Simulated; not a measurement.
Geometry relaxation, with input and output: CH₅Ge (charge −1)

CH₅Ge, charge −1, computed with RKS PBE-D4/def2-SVPD.

The geometry comes from this level: GFN2-xTB. Figures and captions count atoms from 1; the log counts them from 0 in places.

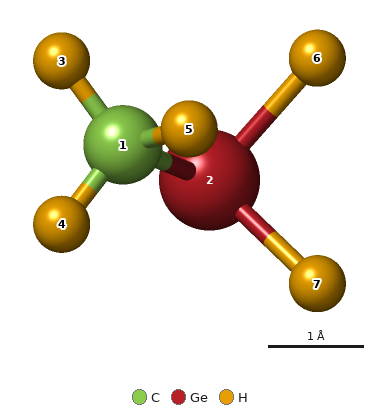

The starting structure (ball-and-stick view, seen at a tilt; atoms are numbered from 1 in the order of the input). Sticks mark near contacts. Bond lengths as drawn: C–Ge 2.07 Å, C–H 1.09 to 1.10 Å and Ge–H 1.73 Å.

## Input
```yaml
crystal:
  periodic: [false, false, false]
  atoms:
    - { symbol: C, position_ang: [-1.61232, -0.14261, 0.55047] }
    - { symbol: Ge, position_ang: [0.32805, 0.02378, -0.14578] }
    - { symbol: H, position_ang: [-2.26359, 0.58987, 0.05822] }
    - { symbol: H, position_ang: [-2.02393, -1.13041, 0.31787] }
    - { symbol: H, position_ang: [-1.71272, 0.0059, 1.62427] }
    - { symbol: H, position_ang: [0.62065, 1.44288, 0.79452] }
    - { symbol: H, position_ang: [0.95123, -0.93001, 1.15267] }
total_charge: -1
basis:
  gaussian: { orbitals: def2-SVPD }
hamiltonian:
  xc: pbe
  dispersion: d4
relax:
  f_tol: 0.03
  max_steps: 200
```

Launch command:
```bash
dft run input.yaml --threads 4 --pin off --max-ram 10240MiB --backend cpu --events-out ev --progress --plain --runs-dir out
```

## Output
```
The last accepted step is kept in [file] (removed where the run ends without a failure and the disk answers)
Engine: dft, x86_64-unknown-linux-gnu
Functional definition: PBE
  parameter kappa = 0.804
  parameter beta = 0.06672455060314922
  exchange = pbe_x(kappa = kappa, mu = beta*pi^2/3)
  correlation = pbe_c(beta = beta)
898 factors; their error is unknown
mean field evaluation 1: about -57616.1334 eV, gradient 3.4e1 eV
mean field evaluation 2: about -57612.9544 eV, gradient 5.0e1 eV
mean field evaluation 4: about -57618.4935 eV, gradient 1.9e0 eV
mean field evaluation 8: about -57618.5010 eV, gradient 2.4e-2 eV
mean field evaluation 16: about -57618.4712 eV, gradient 2.7e-5 eV
mean field -57618.47120469 eV, -2117.4397615699 hartree, gradient 2.7e-5 eV, S^2 0.000000; 0 other end points of the search recorded, 0 dependent functions left out
the calculation of the forces begins
reference -57618.47124812 eV, -2117.4397631659 hartree; 22, 22 occupied and 76, 76 virtual orbitals, 898 factors
relax step   1: F+E_penalty+E_count = -57618.60314665 eV  Δ(F+E_penalty+E_count) = +0.000e0 eV  max|allowed force component| = 1.069e0 eV/Å  Δτ_max = 0.0000 Å  (25 SCF iters, accepted)
these checks for a lower state are left out or cut short: starts, cluster_reference, orbital_swaps, neighbouring_geometries, increment
898 factors; their error is unknown
mean field -57618.56099185 eV, -2117.4430611873 hartree, gradient 1.8e-5 eV, S^2 0.000000; 0 other end points of the search recorded, 0 dependent functions left out
the calculation of the forces begins
reference -57618.56103782 eV, -2117.4430628765 hartree; 22, 22 occupied and 76, 76 virtual orbitals, 898 factors
relax step   2: F+E_penalty+E_count = -57618.68918232 eV  Δ(F+E_penalty+E_count) = -8.604e-2 eV  max|allowed force component| = 2.295e-1 eV/Å  Δτ_max = 0.0881 Å  (28 SCF iters, accepted)
these checks for a lower state are left out or cut short: starts, cluster_reference, orbital_swaps, neighbouring_geometries, increment
898 factors; their error is unknown
mean field -57618.57154330 eV, -2117.4434489459 hartree, gradient 9.4e-6 eV, S^2 0.000000; 0 other end points of the search recorded, 0 dependent functions left out
the calculation of the forces begins
reference -57618.57158893 eV, -2117.4434506227 hartree; 22, 22 occupied and 76, 76 virtual orbitals, 898 factors
relax step   3: F+E_penalty+E_count = -57618.69997624 eV  Δ(F+E_penalty+E_count) = -1.079e-2 eV  max|allowed force component| = 8.115e-2 eV/Å  Δτ_max = 0.0456 Å  (28 SCF iters, accepted)
these checks for a lower state are left out or cut short: starts, cluster_reference, orbital_swaps, neighbouring_geometries, increment
898 factors; their error is unknown
mean field evaluation 32: about -57618.6039 eV, gradient 2.9e-3 eV
mean field -57618.57297568 eV, -2117.4435015846 hartree, gradient 9.9e-6 eV, S^2 0.000000; 0 other end points of the search recorded, 0 dependent functions left out
the calculation of the forces begins
reference -57618.57302117 eV, -2117.4435032563 hartree; 22, 22 occupied and 76, 76 virtual orbitals, 898 factors
relax step   4: F+E_penalty+E_count = -57618.70140285 eV  Δ(F+E_penalty+E_count) = -1.427e-3 eV  max|allowed force component| = 1.719e-2 eV/Å  Δτ_max = 0.0158 Å  (28 SCF iters, accepted)
```

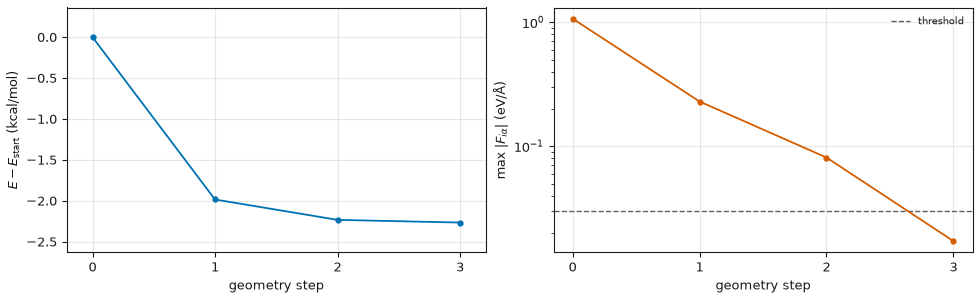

Progress of the relaxation, step by step (the first geometry is step 0 here and step 1 in the log).

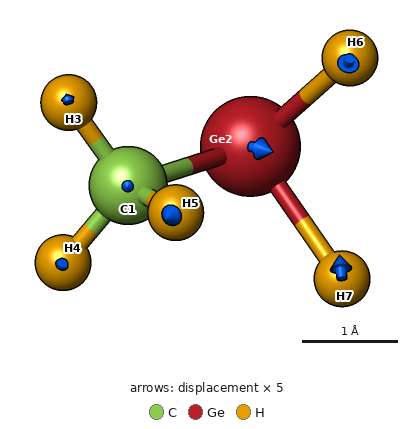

The starting structure with the displacements as blue arrows, magnified 5 times (ball-and-stick view, seen at a tilt). The two geometries are laid on each other by the best rigid fit. After 3 geometry steps the energy has fallen by 2.27 kcal/mol. Largest force component: 1.1 eV/Å at the start, 0.017 eV/Å at the end. The largest move after the best rigid fit is that of Ge2, 0.062 Å. By element the largest moves are Ge 0.062 Å, H 0.058 Å, C 0.018 Å. Distances before and after: Ge2–H6 1.727 → 1.634 Å, C1–H5 1.089 → 1.111 Å, C1–Ge2 2.068 → 2.086 Å, C1–H3 1.097 → 1.112 Å. Among the angles that change: H6–Ge2–H7 89.0° → 91.4°. (Atoms are counted from 1 in the order of the input.)

```
898 factors; their error is unknown
mean field -57618.57297568 eV, -2117.4435015846 hartree, gradient 1.0e-5 eV, S^2 0.000000; 1 other end points of the search recorded, 0 dependent functions left out
the calculation of the forces begins
reference -57618.57302117 eV, -2117.4435032563 hartree; 22, 22 occupied and 76, 76 virtual orbitals, 898 factors
Total energy: -57618.70144834 eV, -2117.4482228678 hartree
Atom 0 at    -1.624049    -0.141404     0.564391 Å, force    -0.017190    -0.002497    -0.000530 eV/Å
Atom 1 at     0.349519     0.035191    -0.088678 Å, force     0.001769    -0.002151    -0.015287 eV/Å
Atom 2 at    -2.262670     0.603223     0.040612 Å, force     0.001650    -0.000149    -0.001328 eV/Å
Atom 3 at    -2.018721    -1.148085     0.304618 Å, force     0.001765     0.000236    -0.001420 eV/Å
Atom 4 at    -1.758866     0.004604     1.657538 Å, force     0.006345     0.001487     0.003788 eV/Å
Atom 5 at     0.641391     1.397967     0.764072 Å, force     0.001846     0.008867     0.006312 eV/Å
Atom 6 at     0.960766    -0.892096     1.109687 Å, force     0.003814    -0.005794     0.008465 eV/Å
Dipole moment:    -0.303184    -0.043620    -0.008956 e Å
```

## Trajectory as extended XYZ (Å, eV, eV/Å), 4 frames, from step=1 to step=4
```
7
Properties=species:S:1:pos:R:3:forces:R:3 step=1 energy=-57618.60315
C    -1.6123   -0.1426    0.5505    0.1816   0.0307  -0.2945
Ge    0.3281    0.0238   -0.1458    0.5151   0.2302   1.0695
H    -2.2636    0.5899    0.0582   -0.2600   0.3666  -0.2686
H    -2.0239   -1.1304    0.3179   -0.1602  -0.5344  -0.1517
H    -1.7127    0.0059    1.6243    0.0078   0.1065   0.7071
H     0.6207    1.4429    0.7945   -0.0798  -0.5555  -0.4616
H     0.9512   -0.9300    1.1527   -0.2045   0.3560  -0.6001
7
Properties=species:S:1:pos:R:3:forces:R:3 step=2 energy=-57618.68918
C    -1.6378   -0.1434    0.5633    0.1549   0.0328   0.0001
Ge    0.3414    0.0381   -0.0599    0.1365  -0.0128  -0.2295
H    -2.2724    0.5990    0.0385   -0.0201   0.0741  -0.0509
H    -2.0286   -1.1469    0.3022   -0.0060  -0.1035  -0.0284
H    -1.7690    0.0027    1.6498   -0.0796   0.0214   0.2228
H     0.6621    1.4294    0.7523   -0.0717  -0.1404   0.0628
H     0.9917   -0.9194    1.1059   -0.1139   0.1283   0.0231
7
Properties=species:S:1:pos:R:3:forces:R:3 step=3 energy=-57618.69998
C    -1.6241   -0.1404    0.5730   -0.0037  -0.0081  -0.0812
Ge    0.3441    0.0344   -0.0897   -0.0006  -0.0058  -0.0241
H    -2.2518    0.6048    0.0376   -0.0350  -0.0076   0.0177
H    -2.0085   -1.1477    0.3020   -0.0352   0.0005   0.0155
H    -1.7733    0.0037    1.6640    0.0239   0.0048   0.0144
H     0.6414    1.3917    0.7608    0.0177   0.0606   0.0213
H     0.9595   -0.8872    1.1045    0.0329  -0.0443   0.0364
7
Properties=species:S:1:pos:R:3:forces:R:3 step=4 energy=-57618.70140
C    -1.6240   -0.1414    0.5644   -0.0172  -0.0025  -0.0005
Ge    0.3495    0.0352   -0.0887    0.0018  -0.0022  -0.0153
H    -2.2627    0.6032    0.0406    0.0016  -0.0001  -0.0013
H    -2.0187   -1.1481    0.3046    0.0018   0.0002  -0.0014
H    -1.7589    0.0046    1.6575    0.0063   0.0015   0.0038
H     0.6414    1.3980    0.7641    0.0018   0.0089   0.0063
H     0.9608   -0.8921    1.1097    0.0038  -0.0058   0.0085
```

## Results in brief

| quantity | value |
| --- | --- |
| outcome | converged |
| total energy | −57618.7014 eV |
| mean-field energy | −57618.5730 eV |
| SCF solution under orbital rotations | stable |
| largest force (length of the vector) at the end | 0.017 eV/Å |
| hardware | 4 threads of Intel Xeon (Sapphire Rapids), 64 GiB of memory available, shared host |
| wall time | 2.3 s (CPU time 7.7 s) |
| peak memory | 0.18 GiB |
